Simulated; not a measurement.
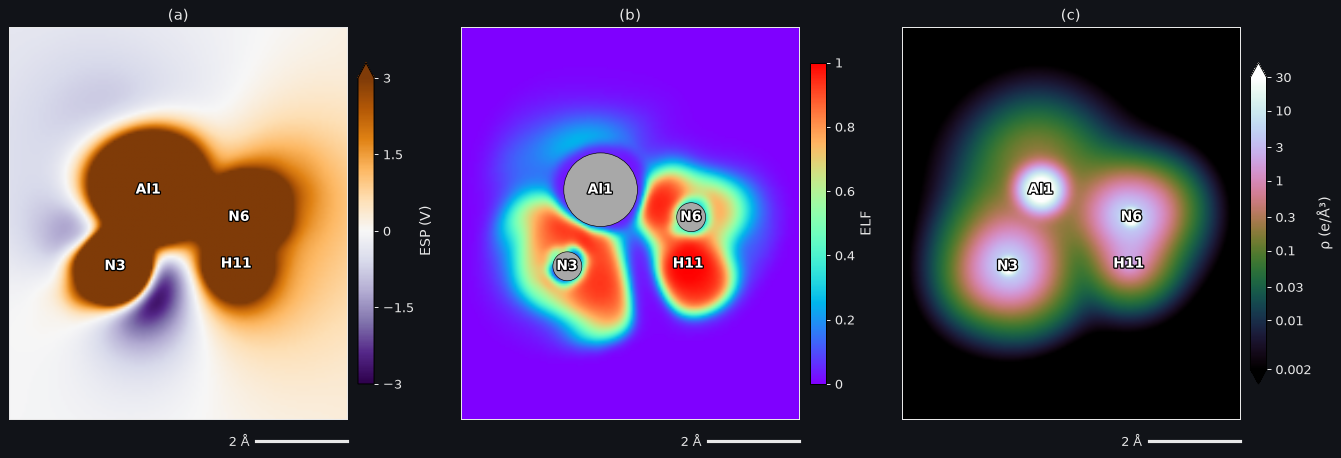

*AlH8N3. (a) molecular electrostatic potential; (b) ELF; (c) total electron density on the plane of atoms N3, Al1 and N6. Grey discs cover the atomic cores in the ELF map.*

These are results of RKS PBE-D4/def2-SVP, not measurements.

| atom | x (Å) | y (Å) | z (Å) |
| --- | --- | --- | --- |
| Al | 0.0804 | -0.0269 | 0.6771 |
| H | 0.8620 | -0.8331 | 1.8397 |
| N | 0.6456 | 1.6560 | 0.2015 |
| N | -1.7109 | -0.3351 | 0.4034 |
| H | 1.4236 | -1.7813 | -0.9830 |
| N | 0.7570 | -1.0000 | -1.0369 |
| H | 1.4749 | 2.0597 | 0.6482 |
| H | -0.0325 | 2.4170 | 0.0941 |
| H | -2.3597 | 0.4513 | 0.2975 |
| H | -2.1957 | -1.0455 | 0.9608 |
| H | 1.1643 | -0.2420 | -1.6057 |
| H | -0.1089 | -1.3205 | -1.4965 |

### Interpret the plot.

Atoms in the plane: Al, N and H. Al–N (1.84 Å): ρ at the midpoint is about 0.74 e/Å³; the ELF peaks at about 0.95 in the valence shell of N, 0.7 Å from its nucleus, and is about 0.65 at the midpoint. N–H (1.03 Å): ρ at the midpoint is about 2.8 e/Å³; the ELF climbs to about 1 towards the hydrogen, as it does in any bond to H (a covalent bond by its length). Al–N (2.08 Å): ρ is about 0.45 e/Å³ halfway; the ELF peaks at about 0.95 in the valence shell of N, 0.8 Å from its nucleus, and is about 0.75 at the midpoint. The ELF also peaks beside N3, away from the bonds: lone-pair regions. Outside the dense part of the molecule the potential is most negative (−2.7 V) near N3 and N4.

Time and hardware: the PBE-D4/def2-SVP relaxation behind this (12 atoms in its input) took 20 s of wall time on 2 threads of Intel Xeon Platinum 8375C (Ice Lake), with a peak memory of 0.2 GiB. Launch command: `dft run input.yaml --threads 2 --pin off --max-ram 3072MiB --backend cpu --events-out ev --progress --plain --runs-dir out`. The host was shared with other jobs. The program was a development build.
